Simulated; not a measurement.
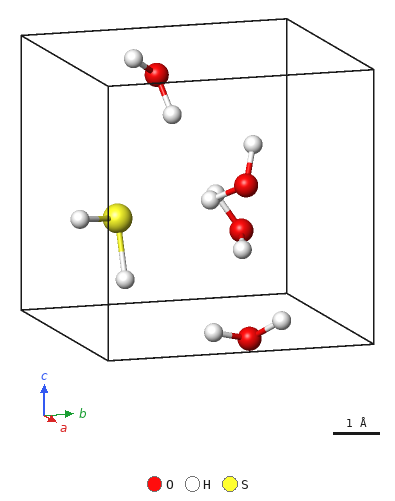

Starting frame of a dynamics run of a periodic cell with 4 H2O + 1 SH2 at 0.753 g/cm³. The picture is a ball-and-stick view of the simulation cell, seen slightly off an axis.

Method: DFT PBE-D3(BJ), scalar-relativistic, plane waves, PAW.

The input:
```yaml
crystal:
  lattice:
    - [6.16224, 0.0, 0.0]
    - [0.0, 6.16224, 0.0]
    - [0.0, 0.0, 6.16224]
  atoms:
    - { symbol: O, position: [0.66913091, 0.63494065, -0.02260039] }
    - { symbol: H, position: [0.77747656, 0.72058683, 0.05803524] }
    - { symbol: H, position: [0.71137899, 0.48616792, 0.01653272] }
    - { symbol: O, position: [0.860629, 0.22324306, -0.00127427] }
    - { symbol: H, position: [0.94304321, 0.2545619, -0.13279518] }
    - { symbol: H, position: [0.93861343, 0.11049552, 0.07894966] }
    - { symbol: O, position: [0.00261712, 0.82282733, 0.23664656] }
    - { symbol: H, position: [-0.03306371, 0.73729586, 0.36889677] }
    - { symbol: H, position: [0.14874993, 0.77828173, 0.19698192] }
    - { symbol: O, position: [0.87435587, 0.55517424, 0.57880021] }
    - { symbol: H, position: [0.79358609, 0.60767776, 0.70931503] }
    - { symbol: H, position: [0.76608274, 0.45633354, 0.51116959] }
    - { symbol: S, position: [0.49883509, 0.19433223, 0.41093036] }
    - { symbol: H, position: [0.55870735, 0.20331816, 0.19831179] }
    - { symbol: H, position: [0.62052953, 0.01305618, 0.44078529] }
basis:
  ecutwfc: 420.0
kpoints:
  mp_grid: { grid: [1, 1, 1] }
hamiltonian:
  xc: pbe
  dispersion: d3bj
scf:
  occupations: { method: fermi_dirac, width: 0.05 }
  lower_state_search: "off"
md:
  timestep: 0.5
  n_steps: 300
  ensemble: nvt_langevin
  temperature: 300.0
  initial_velocities: maxwell_boltzmann
  seed: 753551
  friction: 0.02
```

Run as
```bash
dft run input.yaml --threads 1 --pin off --max-ram 3072MiB --backend cpu --events-out ev --progress --plain --runs-dir out
```

### Predict how the run goes.

Over the second half the temperature averages 242 K (spread ±47 K). The potential energy still changes at the end, so equilibrium isn't shown. The potential energy in the second half lies on average 31.8 meV per atom above the first frame. Root-mean-square distances from the starting positions over the second half, with the common drift of all atoms taken out: H 0.77 Å, S 0.48 Å, O 0.36 Å. The heavy atoms stay within a fraction of a molecule's size of their starting places, while the hydrogen atoms travel further, as molecules turn; so short a run doesn't tell a liquid from a solid.

Along the run (each row but the first and the last is the mean over the interval that it begins):

| time (fs) | potential energy (meV/atom) | T (K) |
| --- | --- | --- |
| 0.0 | 0.0 | 280 |
| 15.0 | 14.1 | 218 |
| 30.0 | 17.8 | 243 |
| 45.0 | 18.1 | 268 |
| 60.0 | 27.0 | 268 |
| 75.0 | 25.4 | 296 |
| 90.0 | 31.2 | 229 |
| 105.0 | 29.5 | 192 |
| 120.0 | 36.0 | 226 |
| 135.0 | 36.9 | 265 |
| 150.0 | 30.4 | 342 |

The paths of the atoms:

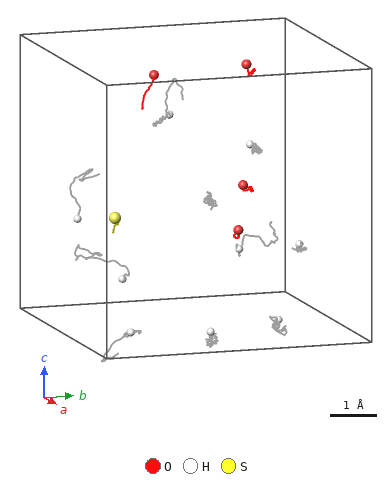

Limits of the set-up: the periodic images lie only 6.2 Å apart, so the values are limited by the cell's size.

Cost: 3.3 min on 1 thread of Intel(R) Xeon(R) Platinum 8488C (Sapphire Rapids) (shared host), peak memory 0.44 GiB.
